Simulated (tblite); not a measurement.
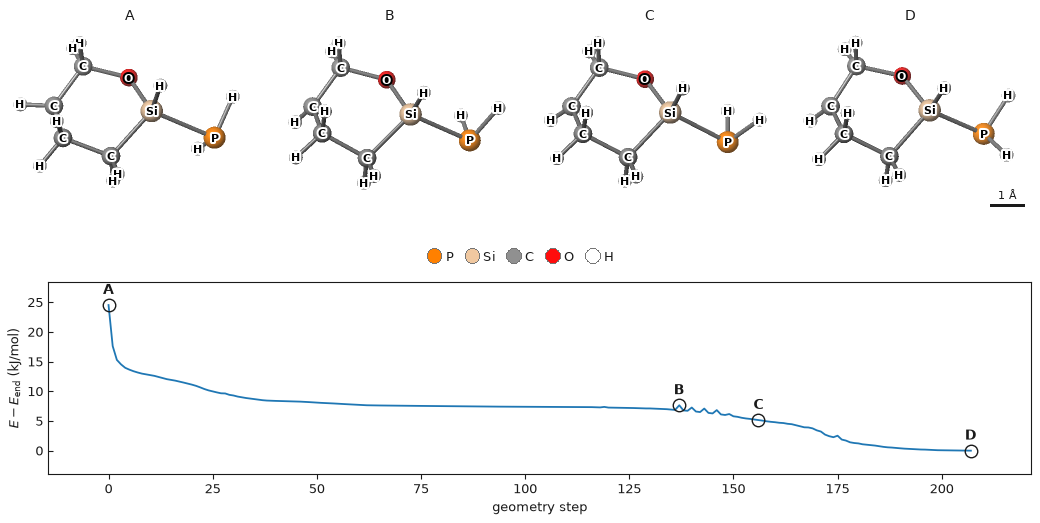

Frames of a relaxation of C4H10OPSi (multiplicity 2), marked on the history of the run. A ball-and-stick model, seen at a tilt.

Level of theory: tblite, GFN2-xTB geometry optimisation, gas phase. 

What happens along the run?

Answer. The atom that moves furthest after the best rigid fit is an H atom (1.95 Å). By element the largest moves are H 1.95 Å, P 0.87 Å, Si 0.28 Å, O 0.21 Å, C 0.20 Å. Some distances before and after: C–Si 1.857 → 1.906 Å, O–Si 1.665 → 1.618 Å, H–P 1.410 → 1.381 Å, C–C 1.496 → 1.473 Å. Bond angles that change, for instance: P–Si–O 108.6° → 103.1°, P–Si–H 110.4° → 115.9°, Si–O–C 117.2° → 122.1°. Among other motions, torsion angles change about P–Si by about 120°. After 207 geometry steps the energy has fallen by 24.5 kJ/mol. From step 0 to 137: an H atom moves most (1.04 Å), energy −16.9 kJ/mol. From step 137 to 156: an H atom moves most (0.38 Å), energy −2.49 kJ/mol. From step 156 to 207: an H atom moves most (1.08 Å), energy −5.16 kJ/mol.

| step | E − E(0), kJ/mol |
| --- | --- |
| 0 | 0.00 |
| 1 | -6.92 |
| 2 | -9.24 |
| 3 | -9.99 |
| 4 | -10.57 |
| 5 | -10.88 |
| 6 | -11.15 |
| 7 | -11.36 |
| 8 | -11.55 |
| 9 | -11.68 |
| 10 | -11.79 |
| 20 | -13.40 |
| 31 | -15.42 |
| 41 | -16.16 |
| 51 | -16.47 |
| 62 | -16.88 |
| 72 | -16.97 |
| 83 | -17.05 |
| 93 | -17.11 |
| 103 | -17.14 |
| 114 | -17.17 |
| 124 | -17.31 |
| 134 | -17.54 |
| 145 | -18.26 |
| 155 | -19.28 |
| 166 | -20.41 |
| 176 | -22.66 |
| 186 | -23.89 |
| 197 | -24.38 |
| 207 | -24.53 |

Cost: the GFN2-xTB geometry optimisation behind this (17 atoms in its input) took 1.3 s of wall time on one thread of Arm Neoverse V2, with a peak memory of 0.18 GiB. The host was shared with other jobs.
